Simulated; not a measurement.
# Fe(100) / 5 layers LiH / Fe(100): current against voltage

How does Fe(100) / 5 layers LiH / Fe(100) conduct as the bias rises, and where does the voltage fall?

Main program and level: unnamed code; plane-wave DFT, PBE+D3(BJ), PAW files, collinear spin; relaxation of a short slab with its lowest layers held; PAW set soft_1, in the first sound run; inputs show where later runs differ.

**1. The starting structure**

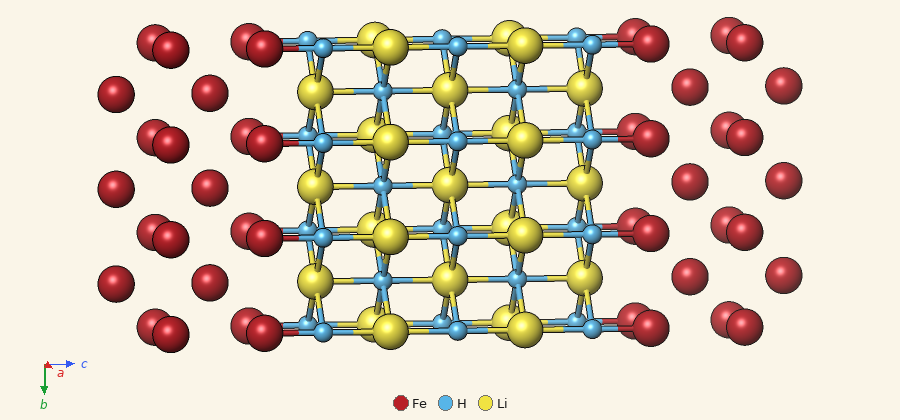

Start, viewed from the side, with the c axis across the page; iron red, hydrogen blue, lithium yellow. 1×3×1 cells are drawn. Some periodic images of atoms are drawn too.

The cell holds 18 atoms: 8 Fe, 5 H and 5 Li. Cell: a = 2.866 Å, b = 2.866 Å, c = 35.407 Å, α = 90.0°, β = 90.0°, γ = 90.0°. It derives from LiH and Fe. Vacuum lies along c.

**2. Relaxation of a short slab**

The distances at the junction aren't known in advance. A short slab of four layers a side finds them cheaply; its lowest layers are held. D3(BJ) dispersion is added in case the barrier binds weakly; it also acts between the metal's atoms, where it tends to overbind.

e

input.yaml reads:

```yaml
crystal:
  lattice:
    - [2.8665, 0.0, 0.0]
    - [0.0, 2.8665, 0.0]
    - [0.0, 0.0, 35.4066948814]
  atoms:
    - { symbol: Fe, position: [0.5, 0.5, 0.1694594771], spin: 3.0 }
    - { symbol: Fe, position: [0.0, 0.0, 0.2099391097], spin: 3.0 }
    - { symbol: Fe, position: [0.5, 0.5, 0.2504187423], spin: 3.0 }
    - { symbol: Fe, position: [0.0, 0.0, 0.2908983749], spin: 3.0 }
    - { symbol: H, position: [0.0, 0.0, 0.3414885504] }
    - { symbol: Li, position: [0.5, 0.5, 0.3414885504] }
    - { symbol: H, position: [0.5, 0.5, 0.3995618406] }
    - { symbol: Li, position: [0.0, 0.0, 0.3995618406] }
    - { symbol: H, position: [0.0, 0.0, 0.4576351307] }
    - { symbol: Li, position: [0.5, 0.5, 0.4576351307] }
    - { symbol: H, position: [0.5, 0.5, 0.5157084209] }
    - { symbol: Li, position: [0.0, 0.0, 0.5157084209] }
    - { symbol: H, position: [0.0, 0.0, 0.573781711] }
    - { symbol: Li, position: [0.5, 0.5, 0.573781711] }
    - { symbol: Fe, position: [0.0, 0.0, 0.6243718866], spin: 3.0 }
    - { symbol: Fe, position: [0.5, 0.5, 0.6648515192], spin: 3.0 }
    - { symbol: Fe, position: [0.0, 0.0, 0.7053311518], spin: 3.0 }
    - { symbol: Fe, position: [0.5, 0.5, 0.7458107844], spin: 3.0 }
magnetization:
  spin_polarized: true
kpoints:
  mp_grid: { grid: [9, 9, 1] }
hamiltonian:
  xc: pbe
  dispersion: d3bj
  pseudopotentials: { kind: paw, paw: { folder: soft_1 } }
scf:
  occupations: { method: fermi_dirac, width: 0.1 }
relax:
  f_tol: 0.03
  max_steps: 80
  constraints: [{ sites: [0, 1] }]
output:
  write_potential: true
  write_density: true
  volumetric_format: npy
```

Launch:

```sh
> dft run input.yaml --threads 4 --pin off --max-ram 15360MiB --backend cpu --events-out ev --progress --plain --runs-dir out
```

Numbers of over 12 decimals in the logs are rounded to 6 here.

Log:

```text
Warning: crystal.symmetry: narrowed to the stabiliser of the relax constraints — unitary ops 16 → 8; lowered at sites 0, 1, 16, 17 (the operations that carried what is held of a site onto what its image site leaves free; the constrained walk keeps no symmetry that its constraints do not admit)
Engine: dft, x86_64-unknown-linux-gnu
Pseudopotentials: kind: paw
Pseudopotential: Fe, paw, valence charge 16, recommended cutoff 420 eV (normal), soft_1/Fe.paw
Pseudopotential: H, paw, valence charge 1, recommended cutoff 420 eV (normal), soft_1/H.paw
Pseudopotential: Li, paw, valence charge 3, recommended cutoff 420 eV (normal), soft_1/Li.paw
Functional definition: PBE
  parameter kappa = 0.804
  parameter beta = 0.066725
  exchange = pbe_x(kappa = kappa, mu = beta*pi^2/3)
  correlation = pbe_c(beta = beta)
Crystal: 18 atoms, lattice volume = 290.931 Å³
Basis set: ecut = 420 eV, 5691 PW (Γ), exchange–correlation on 40×40×480 points (8 copies of the dense FFT grid, shifted against one another)
Bands: 104, of which v1, the nominal top of the filled ones, is band 74 counted from 1 (73 counted from 0)
Symmetry: 8 space group operations
k-points: 15 of 81
Non-local potential: Fe, projectors of the file, l = 0: 3, l = 1: 2, l = 2: 3, l = 3: 1
Non-local potential: H, projectors of the file, l = 0: 2, l = 1: 1
Non-local potential: Li, projectors of the file, l = 0: 3, l = 1: 2, l = 2: 1
PAW form: soft (Blöchl's): semilocal exchange-correlation on the pseudo side does not see the compensation charge
PAW one-centre angular grid: Fe, 590 points (default); XC on 64 Gauss nodes
PAW one-centre angular grid: H, 110 points (default); XC on 64 Gauss nodes
PAW one-centre angular grid: Li, 110 points (default); XC on 96 Gauss nodes
Initial density: superposition of atomic densities (neutral atoms: chi_scale 0, normalization atom)
Starting moments: Σ|m| = 24 μB on 8 of 18 sites
Initial wavefunctions: pseudopotential atomic-orbital guess
Functional: x = pbe(κ = 0.804, μ = 0.219515), c = pbe(β = 0.066725)
SCF iter   1: F=—  HF=-36950.614292 eV  |F-HF|=—  |Δ(HF+E_count)|=         —  Δρ=4.00e-2 (↑2.54e-2 ↓4.00e-2)  dr2=5.21e1  dr2_m=8.20e-1  M=22.288 μB ∫|m|=22.853 μB  β_m=0.30  ethr=3.10e-3  ⟨swp⟩=10.4  Hψ=15330  notcnv=0  defer=72
Mixer restart at iter 1: flushing history
preconditioner: auto → LDOS  [metal: Δε(μ)=0.016 eV  Ē_g=6.516 eV  σ=0.100 eV  W_gap=0.04  n_scr=78 (ndim 8)  ℏωp=18.7 eV  f_vac=0.331  D(μ)=10.24/eV (n_scr^D=88)]
spin=Collinear: LDOS preconditioning applied to the charge; magnetization (m = ρ↑ − ρ↓) channel mixes plain (no charge-response kernel on spin).
SCF iter   2: F=—  HF=-36948.184490 eV  |F-HF|=—  |Δ(HF+E_count)|=    2.43e0  Δρ=2.43e-2 (↑1.35e-2 ↓2.43e-2)  dr2=1.97e1  dr2_m=4.38e-1  M=22.304 μB ∫|m|=23.001 μB  β_m=0.42  ethr=3.10e-3  ⟨swp⟩=2.4  Hψ=5115  notcnv=0  defer=255
SCF iter   3: F=—  HF=-36950.171487 eV  |F-HF|=—  |Δ(HF+E_count)|=    1.99e0  Δρ=8.31e-3 (↑8.31e-3 ↓8.10e-3)  dr2=1.65e0  dr2_m=4.68e-2  M=21.875 μB ∫|m|=22.731 μB  β_m=0.41  ethr=3.10e-3  ⟨swp⟩=2.6  Hψ=5061  notcnv=0  defer=259
SCF iter   4: F=—  HF=-36950.375187 eV  |F-HF|=—  |Δ(HF+E_count)|=   2.04e-1  Δρ=4.23e-3 (↑4.23e-3 ↓3.63e-3)  dr2=5.47e-1  dr2_m=2.08e-2  M=21.721 μB ∫|m|=22.648 μB  β_m=0.61  ethr=1.11e-3  ⟨swp⟩=2.3  Hψ=4105  notcnv=0  defer=248
SCF iter   5: F=—  HF=-36950.605877 eV  |F-HF|=—  |Δ(HF+E_count)|=   2.31e-1  Δρ=2.65e-3 (↑2.65e-3 ↓2.08e-3)  dr2=9.42e-2  dr2_m=1.05e-2  M=21.447 μB ∫|m|=22.461 μB  β_m=0.67  ethr=3.69e-4  ⟨swp⟩=2.0  Hψ=4056  notcnv=0  defer=260
SCF iter   6: F=—  HF=-36950.623538 eV  |F-HF|=—  |Δ(HF+E_count)|=         —  Δρ=2.31e-3 (↑2.31e-3 ↓2.12e-3)  dr2=5.86e-3  dr2_m=1.13e-2  M=21.249 μB ∫|m|=22.273 μB  β_m=0.67  ethr=6.36e-5  ⟨swp⟩=2.0  Hψ=4615  notcnv=0  defer=262
SCF iter   7: F=—  HF=-36950.623028 eV  |F-HF|=—  |Δ(HF+E_count)|=   5.10e-4  Δρ=1.26e-3 (↑1.26e-3 ↓7.41e-4)  dr2=9.51e-3  dr2_m=2.17e-3  M=21.235 μB ∫|m|=22.249 μB  β_m=0.81  ethr=3.96e-6  ⟨swp⟩=2.1  Hψ=5521  notcnv=0  defer=269
SCF iter   8: F=—  HF=-36950.625450 eV  |F-HF|=—  |Δ(HF+E_count)|=   2.42e-3  Δρ=1.19e-3 (↑1.19e-3 ↓5.64e-4)  dr2=7.01e-3  dr2_m=6.80e-4  M=21.239 μB ∫|m|=22.238 μB  β_m=0.63  ethr=3.96e-6  ⟨swp⟩=2.0  Hψ=5633  notcnv=0  defer=270
SCF iter   9: F=—  HF=-36950.623603 eV  |F-HF|=—  |Δ(HF+E_count)|=   1.85e-3  Δρ=2.26e-4 (↑2.26e-4 ↓1.55e-4)  dr2=2.08e-4  dr2_m=4.79e-5  M=21.243 μB ∫|m|=22.239 μB  β_m=0.61  ethr=3.96e-6  ⟨swp⟩=2.0  Hψ=5287  notcnv=0  defer=270
SCF iter  10: F=—  HF=-36950.623600 eV  |F-HF|=—  |Δ(HF+E_count)|=   2.76e-6  Δρ=9.71e-5 (↑9.71e-5 ↓7.06e-5)  dr2=1.05e-4  dr2_m=5.49e-6  M=21.241 μB ∫|m|=22.235 μB  β_m=0.57  ethr=1.41e-7  ⟨swp⟩=2.6  Hψ=5148  notcnv=0  defer=269
SCF iter  11: F=—  HF=-36950.623597 eV  |F-HF|=—  |Δ(HF+E_count)|=   3.81e-6  Δρ=4.08e-5 (↑4.08e-5 ↓3.16e-5)  dr2=1.04e-5  dr2_m=2.29e-6  M=21.241 μB ∫|m|=22.234 μB  β_m=0.62  ethr=7.08e-8  ⟨swp⟩=2.0  Hψ=4165  notcnv=0  defer=268
SCF iter  12: F=-36950.623596 eV  HF=-36950.623600 eV  |F-HF|=3.49e-6  |Δ(HF+E_count)|=   3.32e-6  Δρ=2.34e-5 (↑1.66e-5 ↓2.34e-5)  dr2=4.53e-6  dr2_m=2.71e-7  M=21.240 μB ∫|m|=22.233 μB  ethr=7.05e-9  ⟨swp⟩=8.8  Hψ=21387  notcnv=0
WARN: dispersion: an atom stands within reach of a switch of its C6 between two reference coordination numbers of its element: through that C6 alone, e_disp changes by 0.025 eV or more while the distances to its neighbours run over a stretch of 0.05 Å that contains this geometry (sites counted from 0 in the run's list of atoms or, in a supercell that it derives, in that cell's: here a list of 18) — site 0 (Fe): coordination number 5.414 (about 4.92 to 5.90 with every neighbour 0.05 Å farther or nearer), switch near 5.393 between the references 9.138 (weight 0.77) and 1.648 (weight 0.23), e_disp changing by some 0.15 eV; [rest of the remark cut]
SCF 1 converged in 12 iterations: F = -36950.623596 eV  dr2 = 4.53e-6
  greatest PAW one-centre occupation: 1.001 electrons in one spin orbital (limit 2), on the Fe atom at site 0 (counted from 0), in its partial waves of l = 1
relax step   1: F+E_penalty+E_count = -36950.62359639 eV  Δ(F+E_penalty+E_count) = +0.000e0 eV  max|allowed force component| = 4.566e0 eV/Å  Δτ_max = 0.0000 Å  (12 SCF iters, dr2 threshold 2.25e-5 eV, accepted)
Initial density: handed on by an earlier stage of this run
Starting moments: Σ|m| = 24 μB on 8 of 18 sites; this step starts from the density that it was given
Initial wavefunctions: those handed on with the density
iter 1 solved again at ethr=5.65e-4 eV; its pass at ethr=3.10e-3 eV (dr2=8.37e-1 eV) is discarded
[...]
SCF iter   3: F=—  HF=-36951.210171 eV  |F-HF|=—  |Δ(HF+E_count)|=   2.87e-5  Δρ=4.10e-5 (↑4.10e-5 ↓4.05e-5)  dr2=3.66e-6  dr2_m=3.75e-6  M=16.125 μB ∫|m|=17.262 μB  β_m=0.73  ethr=6.27e-9  ⟨swp⟩=2.6  Hψ=5524  notcnv=0  defer=302
SCF iter   4: F=—  HF=-36951.210173 eV  |F-HF|=—  |Δ(HF+E_count)|=   2.61e-6  Δρ=1.78e-5 (↑1.78e-5 ↓1.07e-5)  dr2=3.81e-6  dr2_m=1.49e-7  M=16.125 μB ∫|m|=17.262 μB  β_m=0.59  ethr=2.47e-9  ⟨swp⟩=2.0  Hψ=5410  notcnv=0  defer=302
SCF iter   5: F=—  HF=-36951.210173 eV  |F-HF|=—  |Δ(HF+E_count)|=   4.90e-7  Δρ=3.60e-6 (↑3.51e-6 ↓3.60e-6)  dr2=1.13e-7  dr2_m=1.54e-8  M=16.125 μB ∫|m|=17.262 μB  β_m=0.59  ethr=2.47e-9  ⟨swp⟩=2.0  Hψ=4010  notcnv=0  defer=302
SCF iter   6: F=—  HF=-36951.210173 eV  |F-HF|=—  |Δ(HF+E_count)|=   2.55e-8  Δρ=3.73e-6 (↑3.73e-6 ↓1.72e-6)  dr2=8.68e-8  dr2_m=1.80e-8  M=16.125 μB ∫|m|=17.262 μB  β_m=0.73  ethr=7.65e-11  ⟨swp⟩=2.0  Hψ=4900  notcnv=0  defer=302
SCF iter   7: F=-36951.210173 eV  HF=-36951.210173 eV  |F-HF|=8.19e-8  |Δ(HF+E_count)|=   1.11e-8  Δρ=3.56e-6 (↑1.54e-6 ↓3.56e-6)  dr2=9.12e-8  dr2_m=1.13e-8  M=16.125 μB ∫|m|=17.262 μB  ethr=5.86e-11  ⟨swp⟩=7.0  Hψ=18198  notcnv=0
WARN: dispersion: an atom stands within reach of a switch of its C6 between two reference coordination numbers of its element: through that C6 alone, e_disp changes by 0.025 eV or more while the distances to its neighbours run over a stretch of 0.05 Å that contains this geometry (sites counted from 0 in the run's list of atoms or, in a supercell that it derives, in that cell's: here a list of 18) — site 0 (Fe): coordination number 5.336 (about 4.85 to 5.82 with every neighbour 0.05 Å farther or nearer), switch near 5.393 between the references 1.648 (weight 0.97) and 9.138 (weight 0.03), e_disp changing by some 0.15 eV; [rest of the remark cut]
SCF 25 converged in 7 iterations: F = -36951.210173 eV  dr2 = 9.12e-8
relax step  25: F+E_penalty+E_count = -36951.21017289 eV  Δ(F+E_penalty+E_count) = -1.084e-5 eV  max|allowed force component| = 2.035e-2 eV/Å  Δτ_max = 0.0030 Å  (7 SCF iters, accepted)
NSCF: frozen V_eff on 15 k-points
the band table was solved once a step of the walk had ended and its energy, with any forces and stress, was formed, with the checks that follow a solve (16885 applications of the Hamiltonian). They found nothing against the state; the energy, forces and stress were not computed again (output.eigenvalues in the input reference)
WARN: The output density's exchange-correlation potential varies sharply where the density is thin. Do not read a vacuum level from v_tot or v_xc, or from such a field of the output density. On a cell that repeats whose density bears no net charge and no dipole along the vacuum's axis use v_es (v_loc + v_h of the components); under efield.dipole_correction with no amplitude use v_es + v_field, which holds any externa [...]
an SCF from antiferromagnetic starting moments (-3.04, -3.00, -3.00, -3.00, 0.00, 0.00, 0.00, 0.00, 0.00, 0.00, 0.00, 0.00, 0.00, 0.00, 3.00, 3.00, 3.00, 3.04 Bohr magnetons, atom by atom) was not made, so that it is not known whether that order lies lower: the deck asks for what bars it, or types moments that do (magnetization.spin_polarized, in the input reference, names some of the keys), or the run goes by scf.lower_state_search: light, the default, which as a rule tries one only behind a close that has lost an order of both signs, or on which an open d or half-filled 4f shell of a PAW file has lost a moment that was set nearer to Hund's than to what is left; [rest of the remark cut]
SCF converged after 7 iterations
Magnetization: 16.1248 μB (82.0624 up, 65.9376 down)
Absolute magnetization: 17.2951 μB (∫|ρ↑−ρ↓|, with the PAW one-centre terms)
Spin contamination: 0.5316 ħ² per cell (⟨S²⟩ above its minimum at these occupations)
Per-site moments (μB) at R_I (Å): [(2.975479, 1.024016), (2.451974, 1.024016), (2.103556, 0.967739), (0.481249, 0.668086), (-0.00673231, 0.668086), (-0.00701284, 0.788334), (-0.000866347, 0.788334), (-0.000993175, 0.782690), (-0.000232336, 0.785612), (-0.000137968, 0.790745), (-0.000855291, 0.788281), (-0.000998151, 0.782396), (-0.00666546, 0.668163), (-0.00706866, 0.788281), (0.483687, 0.668163), (2.095556, 0.967798), (2.447203, 1.025438), (2.979074, 1.025438)]
Free energy (F): -36951.210173 eV
Harris-Foulkes:  -36951.210173 eV  (|F-HF|=8.19e-8)
Internal energy: -36950.920796 eV  (E = F + TS)
E sigma→0 (E₀):  -36951.065484 eV
Entropy (-TS):   -0.289377 eV (-16.077 meV/atom)
Fermi energy:    5.016500 eV
--- Per-component energies (eV) ---
  E_band       = -3840.884237
  E_kinetic    = 2791.666570
  E_local      = -198643.760413  (includes V_loc(G=0)·N_el)
  E_nonlocal   = 2226.472608
  E_hartree    = 96866.765666
  E_xc         = -971.894898
  E_vxc        = -1248.802673  (∫ρ·V_xc dr)
  E_paw        = -11182.492250  (= ΣΔE_a)
  E_vpaw       = -2699.958624  (= ΣTr[D̂ρ^β])
  E_aug_tail   = -0.011521  (compensation charges beyond the density's cutoff)
  E_ewald      = 71966.587361
  E_disp       = -4.253919  (pairwise vdW)
  E_smearing   = -0.289377  (= −TS)
  E_closure    = -0.000000  (closes the sum)
  Σ components = -36951.210173   (vs F -36951.210173, Δ=0.00e0)
--- Forces (eV/Å), atoms counted from 1 ---
  atom   1  Fe    -0.00000000     0.00000000    -0.23072930
  atom   2  Fe     0.00000000     0.00000000     0.23026942
  atom   3  Fe     0.00000000     0.00000000     0.00085112
  atom   4  Fe     0.00000000     0.00000000     0.00025778
  atom   5  H     -0.00000000     0.00000000    -0.00036469
  atom   6  Li     0.00000000     0.00000000     0.00076398
  atom   7  H     -0.00000000     0.00000000    -0.00172873
  atom   8  Li     0.00000000     0.00000000     0.00095042
  atom   9  H      0.00000000     0.00000000     0.00032699
  atom  10  Li     0.00000000     0.00000000    -0.00034353
  atom  11  H      0.00000000     0.00000000     0.00091423
  atom  12  Li    -0.00000000     0.00000000    -0.00096156
  atom  13  H      0.00000000     0.00000000    -0.00020963
  atom  14  Li    -0.00000000     0.00000000    -0.00038637
  atom  15  Fe     0.00000000     0.00000000    -0.01663643
  atom  16  Fe     0.00000000     0.00000000     0.01904355
  atom  17  Fe     0.00000000     0.00000000    -0.02035121
  atom  18  Fe     0.00000000     0.00000000     0.01836967
  max |Σ_I F_I| component: 3.57e-5 eV/Å
--- Band table (eV; the first three rows and the last of 30) ---
  k-point 0 ↑: bands = [... 70 lower, 3.7040, 3.7040, 3.7120, 3.7120, 3.9201, 3.9248, 4.0875, 4.1056, ... 26 higher]
  k-point 1 ↑: bands = [... 70 lower, 3.6378, 3.6450, 3.8731, 3.8828, 3.8850, 3.8921, 4.0885, 4.1045, ... 26 higher]
  k-point 2 ↑: bands = [... 70 lower, 3.5740, 3.5819, 3.7846, 3.7869, 4.0383, 4.0497, 4.1423, 4.1429, ... 26 higher]
  k-point 14 ↓: bands = [... 70 lower, 6.1918, 6.2837, 6.2916, 6.3689, 6.3767, 6.3814, 6.4100, 6.4689, ... 26 higher]
--- Relaxed structure (25 steps of the walk, 20 accepted, 0 SCFs on fresh bases) ---
  F+E_penalty+E_count = -36951.21017289 eV   max|allowed force component| = 2.035e-2 eV/Å
  atoms:
    - { symbol: Fe, position: [0.5, 0.5, 0.169459] }
    - { symbol: Fe, position: [0.0, 0.0, 0.209939] }
    - { symbol: Fe, position: [0.5, 0.5, 0.252302] }
    - { symbol: Fe, position: [0, 0.0, 0.285666] }
    - { symbol: H, position: [0, 0.0, 0.331408] }
    - { symbol: Li, position: [0.5, 0.5, 0.330667] }
    - { symbol: H, position: [0.5, 0.5, 0.384643] }
    - { symbol: Li, position: [0, 0.0, 0.384998] }
    - { symbol: H, position: [0, 0.0, 0.438788] }
    - { symbol: Li, position: [0.5, 0.5, 0.438796] }
    - { symbol: H, position: [0.5, 0.5, 0.492938] }
    - { symbol: Li, position: [0, 0.0, 0.492589] }
    - { symbol: H, position: [0, 0.0, 0.546159] }
    - { symbol: Li, position: [0.5, 0.5, 0.546910] }
    - { symbol: Fe, position: [0, 0.0, 0.591907] }
    - { symbol: Fe, position: [0.5, 0.5, 0.625278] }
    - { symbol: Fe, position: [0, 0.0, 0.667299] }
    - { symbol: Fe, position: [0.5, 0.5, 0.707947] }
```

Wall time 8.9 min (4 threads of Intel Xeon Platinum 8375C at 2.90GHz (Ice Lake), shared host); peak memory 1.4 GiB.

The steps of the relaxation (22 of 25):

```csv
step,energy less that of the first step (eV),largest force component (eV/Å)
1,0.0000,4.5664
2,-0.0210,1.2602
3,-0.1361,1.0759
4,-0.2574,0.6986
6,-0.1586,0.2780
7,-0.2846,0.4226
8,-0.2996,0.5524
9,-0.3241,0.4471
10,-0.3458,0.2363
11,-0.3565,0.5186
12,-0.4216,0.6354
14,-0.5520,0.5409
15,-0.5781,0.3395
16,-0.5229,1.4364
17,-0.5748,0.7239
18,-0.5794,2.0063
19,-0.5709,0.5447
20,-0.5854,0.4049
22,-0.5865,0.1380
23,-0.5866,0.0382
24,-0.5866,0.0303
25,-0.5866,0.0204
```

Relaxation steps 5, 6, 16, 17, 19 were tried and not accepted.

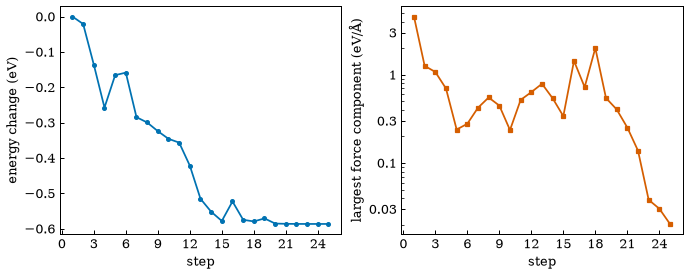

Energy and largest force along the relaxation.

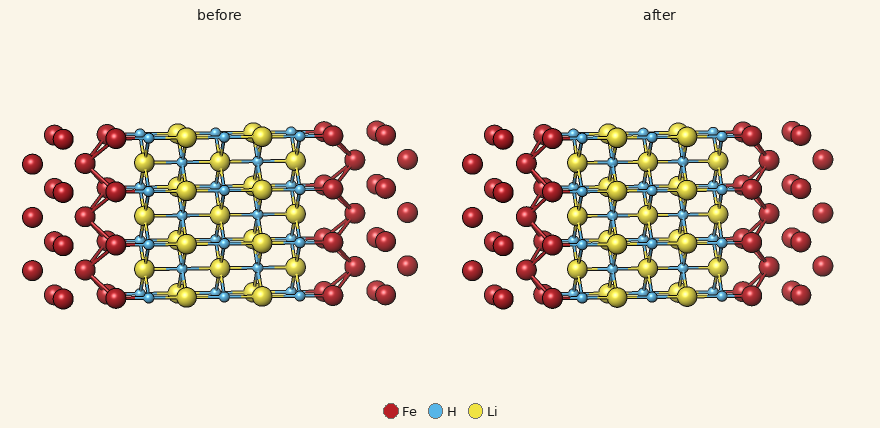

Before and after, at one scale.

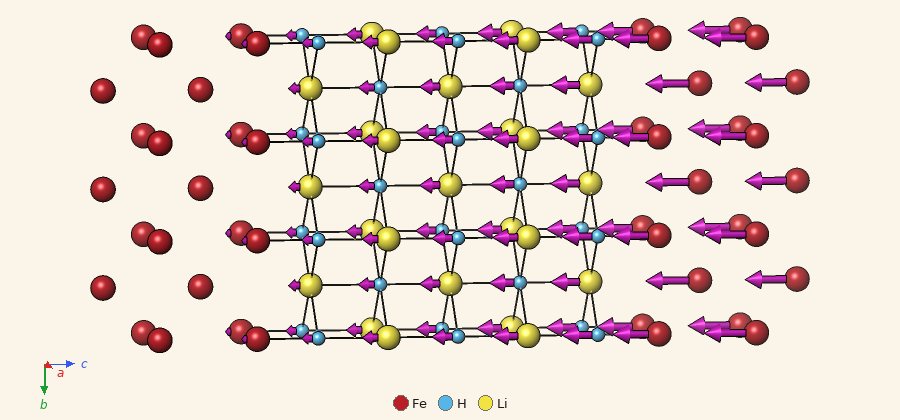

Displacements in the relaxation, scaled; the longest in the cell stands for 1.40 Å. 1×3×1 cells are drawn. Some periodic images of atoms are drawn too.

The atoms that moved most (Å):

```
atom     dx     dy      dz  length
Fe16  0.000  0.000  -1.401   1.401
Fe17  0.000  0.000  -1.347   1.347
Fe18  0.000  0.000  -1.341   1.341
Fe15  0.000  0.000  -1.149   1.149
 H13  0.000  0.000  -0.978   0.978
Li14  0.000  0.000  -0.951   0.951
Li12  0.000  0.000  -0.819   0.819
 H11  0.000  0.000  -0.806   0.806
```

Numbers from this step:

- free energy: -36951.2102 eV
- energy at zero smearing: -36951.0655 eV
- Fermi energy: 5.016 eV
- magnetization: 16.12 μB
- absolute magnetization: 17.30 μB

The largest force component on a free atom ends at 0.020 eV/Å, under the tolerance of 0.03, after 25 steps.

(Continued in part 2 of 3.)

[Logs are printed without paths, hosts, clocks, repeated set-up lines and the standing remarks that a program may print on its own settings, such as how far it seeks lower states.]

[Hosts, paths, dates, database ids (printed as entryN), source tags and the programs' standing remarks are cut or masked in the printed files.]
